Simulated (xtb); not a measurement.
**SiH3SCl (SMILES S[SiH2]Cl), step by step**

Aim: a structure relaxation (singlet SiH3SCl, GFN1-xTB), then a structure relaxation (singlet [B2H5]−, GFN1-xTB), then a geometry optimisation (singlet B2SiH8SCl−, GFN1-xTB) of ClH3SSi and its partners. 

Program for the calculation: xtb 6.7.1.

## Step 1: Starting point

SiH3SCl has 6 atoms, charge 0, and is taken as a singlet. SMILES: `S[SiH2]Cl`. The coordinates come from a PBE0-D4/def2-TZVP relaxation. This is one conformer, not always the lowest. The run starts from this shape.

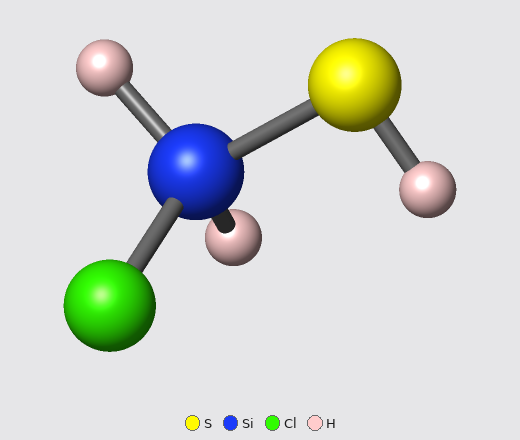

Viewed from a chosen angle; sulfur yellow, silicon blue, chlorine green, hydrogen pink.

## Step 2: A structure relaxation at GFN1-xTB (run 1)

input.inp

```
$chrg 0
$spin 0
$end
```

struc.tmol

```
$coord
     -2.336457380487     -2.199830181677     -0.288372206618  s
      0.783102506045      0.181413707964      0.520241602109  si
     -0.238483436928      3.890757117992      1.029522792696  cl
     -2.709489317488     -1.242305954329     -2.611601504233  h
      2.645049656639      0.148721446008     -1.562992477678  h
      1.856088999607     -0.778756135958      2.913012821111  h
$end
```

Started as:

```
$ xtb --opt tight -I input.inp --gfn1 -- struc.tmol > struc.out
```

Output:

```text
* xtb version 6.7.1
   ID    Z sym.   atoms
    1   16 s      1
    2   14 si     2
    3   17 cl     3
    4    1 h      4-6

           -------------------------------------------------
          |                Calculation Setup                |
           -------------------------------------------------

          program call               : xtb --opt tight -I input.inp --gfn1 -- struc.tmol
          coordinate file            : struc.tmol
          omp threads                :                     1

########################################################################
[WARNING] Please study the warnings concerning your input carefully
-1- prog_main_parseArguments: The use of '--gfn1' is discouraged, please use '--gfn 1' next time
########################################################################

           -------------------------------------------------
          |                 G F N 1 - x T B                 |
           -------------------------------------------------

      * Hamiltonian:
        H0-scaling (s, p, d)           1.850000    2.250000    2.000000
        zeta-weighting                 0.000000
      * Dispersion:
        s8                             2.400000
        a1                             0.630000
        a2                             5.000000
        s9                             0.000000
      * Repulsion:
        kExp                           1.500000
        rExp                           1.000000
      * Coulomb:
        alpha                          2.000000
        third order                    atomic
        anisotropic                    false
      * Halogen bond correction:
        rad-scale                      1.300000
        damping                        0.440000

          ...................................................
          :                      SETUP                      :
          :.................................................:
          :  # basis functions                  36          :
          :  # atomic orbitals                  33          :
          :  # shells                           15          :
          :  # electrons                        20          :
          :  # halogen bonds                     1          :
          :  max. iterations                   250          :
          :  Hamiltonian                  GFN1-xTB          :
          :  restarted?                      false          :
          :  GBSA solvation                  false          :
          :  PC potential                    false          :
          :  electronic temp.          300.0000000     K    :
          :  accuracy                    1.0000000          :
          :  -> integral cutoff          0.2500000E+02      :
          :  -> integral neglect         0.1000000E-07      :
          :  -> SCF convergence          0.1000000E-05 Eh   :
          :  -> wf. convergence          0.2000000E-04 e    :
          :  Broyden damping             0.4000000          :
          :  net charge                          0          :
          :  unpaired electrons                  0          :
          ...................................................

 iter      E             dE          RMSdq      gap      omega  full diag
   1    -11.5803686 -0.115804E+02  0.549E+00    6.14       0.0  T
   2    -11.5900487 -0.968007E-02  0.310E+00    6.66       1.0  T
   3    -11.5889620  0.108663E-02  0.777E-01    6.25       1.0  T
[... 6 lines of this table left out ...]
  10    -11.5918705 -0.545342E-12  0.537E-06    6.51    7596.5  T

   *** convergence criteria satisfied after 10 iterations ***

         #    Occupation            Energy/Eh            Energy/eV
      -------------------------------------------------------------
         1        2.0000           -0.9108495             -24.7855
       ...           ...                  ...                  ...
         4        2.0000           -0.5310821             -14.4515
         5        2.0000           -0.4900378             -13.3346
         6        2.0000           -0.4874501             -13.2642
[... 8 lines of this table left out ...]
        15                         -0.0877970              -2.3891
       ...                                ...                  ...
        33                          1.3341616              36.3044
      -------------------------------------------------------------
                  HL-Gap            0.2391878 Eh            6.5086 eV
             Fermi-level           -0.3053341 Eh           -8.3086 eV

 SCC (total)                   0 d,  0 h,  0 min,  0.005 sec
 SCC setup                      ...        0 min,  0.000 sec (  1.231%)
 Dispersion                     ...        0 min,  0.000 sec (  0.467%)
 classical contributions        ...        0 min,  0.000 sec (  0.276%)
 integral evaluation            ...        0 min,  0.001 sec ( 25.455%)
 iterations                     ...        0 min,  0.002 sec ( 31.001%)
 molecular gradient             ...        0 min,  0.002 sec ( 40.106%)
 printout                       ...        0 min,  0.000 sec (  1.356%)

[... 3 lines left out ...]
         :: total energy             -11.546166781071 Eh    ::
[... 38 lines left out ...]
          :   energy convergence         0.1000000E-05 Eh   :
          :   grad. convergence          0.8000000E-03 Eh/α :
[... 26 lines left out ...]
 * total energy  :   -11.5461668 Eh     change       -0.2096101E-12 Eh
[... 16 lines left out ...]
 * total energy  :   -11.5477759 Eh     change       -0.1609074E-02 Eh
[... 18 lines left out ...]
 * total energy  :   -11.5482505 Eh     change       -0.4746583E-03 Eh
[... 18 lines left out ...]
 * total energy  :   -11.5483610 Eh     change       -0.1105001E-03 Eh
[... 18 lines left out ...]
 * total energy  :   -11.5484660 Eh     change       -0.1049741E-03 Eh
[... 18 lines left out ...]
 * total energy  :   -11.5485658 Eh     change       -0.9977464E-04 Eh
[... 18 lines left out ...]
 * total energy  :   -11.5486506 Eh     change       -0.8481763E-04 Eh
[... 18 lines left out ...]
 * total energy  :   -11.5486843 Eh     change       -0.3371134E-04 Eh
[... 16 lines left out ...]
 * total energy  :   -11.5486648 Eh     change        0.1947200E-04 Eh
[... 18 lines left out ...]
 * total energy  :   -11.5487277 Eh     change       -0.6290457E-04 Eh
[... 17 lines left out ...]
 * total energy  :   -11.5487380 Eh     change       -0.1029192E-04 Eh
[... 17 lines left out ...]
 * total energy  :   -11.5487428 Eh     change       -0.4744287E-05 Eh
[... 17 lines left out ...]
 * total energy  :   -11.5487465 Eh     change       -0.3712692E-05 Eh
[... 17 lines left out ...]
 * total energy  :   -11.5487458 Eh     change        0.6680586E-06 Eh
[... 17 lines left out ...]
 * total energy  :   -11.5487472 Eh     change       -0.1380068E-05 Eh
[... 15 lines left out ...]
 * total energy  :   -11.5487472 Eh     change       -0.1232468E-07 Eh
[... 4 lines left out ...]
   *** GEOMETRY OPTIMIZATION CONVERGED AFTER 16 ITERATIONS ***
[... 2 lines left out ...]
 total energy gain   :        -0.0025804 Eh       -1.6192 kcal/mol
[... 15 lines left out ...]
 final structure:
[... 28 lines left out ...]
          |                Final Singlepoint                |
[... 19 lines left out ...]
          :  -> SCF convergence          0.1000000E-05 Eh   :
          :  -> wf. convergence          0.2000000E-04 e    :
[... 5 lines left out ...]
 iter      E             dE          RMSdq      gap      omega  full diag
   1    -11.6058200 -0.116058E+02  0.120E-05    6.64       0.0  T
   2    -11.6058200 -0.135003E-12  0.513E-06    6.64    7952.8  T
   3    -11.6058200 -0.319744E-13  0.326E-06    6.64   12542.0  T

   *** convergence criteria satisfied after 3 iterations ***

         #    Occupation            Energy/Eh            Energy/eV
      -------------------------------------------------------------
         1        2.0000           -0.9150494             -24.8998
       ...           ...                  ...                  ...
         4        2.0000           -0.5335079             -14.5175
         5        2.0000           -0.4927421             -13.4082
         6        2.0000           -0.4893198             -13.3151
[... 8 lines of this table left out ...]
        15                         -0.0876505              -2.3851
       ...                                ...                  ...
        33                          1.4835636              40.3698
      -------------------------------------------------------------
                  HL-Gap            0.2438893 Eh            6.6366 eV
             Fermi-level           -0.3037584 Eh           -8.2657 eV

 SCC (total)                   0 d,  0 h,  0 min,  0.004 sec
 SCC setup                      ...        0 min,  0.000 sec (  1.056%)
 Dispersion                     ...        0 min,  0.000 sec (  0.317%)
 classical contributions        ...        0 min,  0.000 sec (  0.165%)
 integral evaluation            ...        0 min,  0.001 sec ( 33.342%)
 iterations                     ...        0 min,  0.000 sec ( 11.241%)
 molecular gradient             ...        0 min,  0.002 sec ( 52.079%)
 printout                       ...        0 min,  0.000 sec (  1.645%)

         :::::::::::::::::::::::::::::::::::::::::::::::::::::
         ::                     SUMMARY                     ::
         :::::::::::::::::::::::::::::::::::::::::::::::::::::
         :: total energy             -11.548747196624 Eh    ::
         :: gradient norm              0.000074320827 Eh/a0 ::
         :: HOMO-LUMO gap              6.636564854159 eV    ::
         ::.................................................::
         :: SCC energy               -11.605820001097 Eh    ::
         :: -> electrostatic           0.006060679619 Eh    ::
         :: repulsion energy           0.059269194647 Eh    ::
         :: dispersion energy         -0.002196390174 Eh    ::
         :: halogen bond corr.         0.000000000000 Eh    ::
         :: add. restraining           0.000000000000 Eh    ::
         :: total charge               0.000000000000 e     ::
         :::::::::::::::::::::::::::::::::::::::::::::::::::::

           -------------------------------------------------
          |                Property Printout                |
           -------------------------------------------------

    * Orbital Energies and Occupations

         #    Occupation            Energy/Eh            Energy/eV
      -------------------------------------------------------------
         1        2.0000           -0.9150494             -24.8998
         2        2.0000           -0.8577272             -23.3399
         3        2.0000           -0.6035712             -16.4240
[... 17 lines of this table left out ...]
        21                         -0.0420590              -1.1445
       ...                                ...                  ...
        33                          1.4835636              40.3698
      -------------------------------------------------------------
                  HL-Gap            0.2438893 Eh            6.6366 eV
             Fermi-level           -0.3037584 Eh           -8.2657 eV

  Mulliken/CM5 charges         n(s)   n(p)   n(d)
     1s    -0.19286 -0.23601   1.879  4.325 -0.011
     2si    0.28345  0.03068   1.163  1.674  0.880
     3cl   -0.10663 -0.06233   1.888  5.227 -0.008
     4h     0.15631  0.22969   0.844  0.000  0.000
     5h    -0.07323  0.01543   1.073  0.000  0.000
     6h    -0.06704  0.02254   1.067  0.000  0.000

Wiberg/Mayer (AO) data.
largest (>0.10) Wiberg bond orders for each atom

 ---------------------------------------------------------------------------
     #   Z sym  total        # sym  WBO       # sym  WBO       # sym  WBO
 ---------------------------------------------------------------------------
     1  16 s    2.352 --     2 si   1.368     4 h    0.915
     2  14 si   4.699 --     3 cl   1.403     1 s    1.368     6 h    0.937
                             5 h    0.934
     3  17 cl   1.468 --     2 si   1.403
     4   1 h    0.983 --     1 s    0.915
     5   1 h    0.992 --     2 si   0.934
     6   1 h    0.991 --     2 si   0.937
 ---------------------------------------------------------------------------

Topologies differ in total number of bonds
Writing topology from bond orders to xtbtopo.mol

 dipole moment from electron density (au)
     X       Y       Z
  -0.0941  -0.0517  -0.3716  total (Debye):    0.983

           -------------------------------------------------
          |                Geometry Summary                 |
           -------------------------------------------------

      molecular mass/u    :       98.6270460
   center of mass at/Å    :       -0.2697783       0.3230009       0.1259761
  moments of inertia/u·Å² :        0.3519381E+02   0.2054109E+03   0.2336573E+03
rotational constants/cm⁻¹ :        0.4789942E+00   0.8206784E-01   0.7214682E-01

 * 5 selected distances

     #   Z          #   Z                                           value/Å
     1  16 s        2  14 si                                      2.0869326 (max)
     2  14 si       3  17 cl                                      2.0188029
     1  16 s        4   1 h                                       1.3212588 (min)
     2  14 si       5   1 h                                       1.4523908
     2  14 si       6   1 h                                       1.4494060

 * 4 distinct bonds (by element types)

   Z      Z             #   av. dist./Å        max./Å        min./Å
   1 H   14 Si          2     1.4508984     1.4523908     1.4494060
   1 H   16 S           1     1.3212588     1.3212588     1.3212588
  14 Si  16 S           1     2.0869326     2.0869326     2.0869326
  14 Si  17 Cl          1     2.0188029     2.0188029     2.0188029

optimized geometry written to: xtbopt.tmol

           -------------------------------------------------
          | TOTAL ENERGY              -11.548747196624 Eh   |
          | GRADIENT NORM               0.000074320827 Eh/α |
          | HOMO-LUMO GAP               6.636564854159 eV   |
           -------------------------------------------------

------------------------------------------------------------------------
------------------------------------------------------------------------
 total:
 * wall-time:     0 d,  0 h,  0 min,  0.095 sec
 *  cpu-time:     0 d,  0 h,  0 min,  0.095 sec
 * ratio c/w:     0.998 speedup
 SCF:
 * wall-time:     0 d,  0 h,  0 min,  0.005 sec
 *  cpu-time:     0 d,  0 h,  0 min,  0.005 sec
 * ratio c/w:     1.000 speedup
 ANC optimizer:
 * wall-time:     0 d,  0 h,  0 min,  0.085 sec
 *  cpu-time:     0 d,  0 h,  0 min,  0.085 sec
 * ratio c/w:     0.998 speedup
```

Standard error:

```text
normal termination of xtb
```

Run time: 0.12 s. Hardware: 1 thread of Intel Xeon 6975P-C (Granite Rapids), shared host.

Steps, from the record of the run:

```tsv
step	energy from the first frame kept (eV)
0	0.0000
1	-0.0438
2	-0.0567
3	-0.0597
4	-0.0626
5	-0.0653
6	-0.0676
7	-0.0685
8	-0.0680
9	-0.0697
10	-0.0700
11	-0.0701
12	-0.0702
13	-0.0702
14	-0.0702
15	-0.0702
```

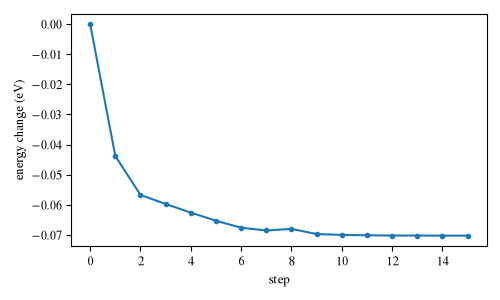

Energy along the run.

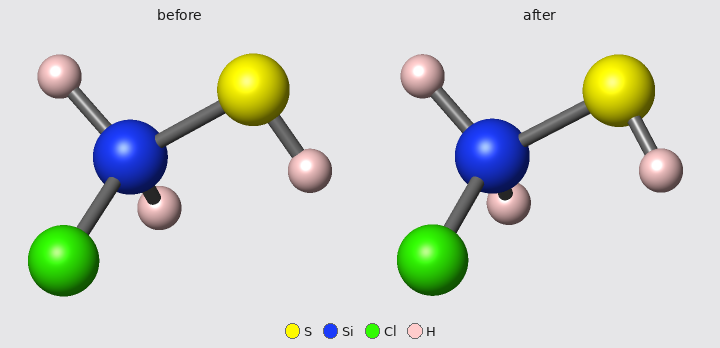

Before and after, at one scale.

After the run. Bond lengths: S1–Si2 2.087 Å, Si2–Cl3 2.019 Å, S1–H4 1.321 Å, Si2–H5 1.452 Å, Si2–H6 1.449 Å. Angles: S1–Si2–Cl3 114.1°, S1–Si2–H5 112.9°, S1–Si2–H6 105.4°, Cl3–Si2–H5 106.3°, Cl3–Si2–H6 109.5°, Si2–S1–H4 98.4°, H5–Si2–H6 108.7°.

(Continued in part 2 of 3.)
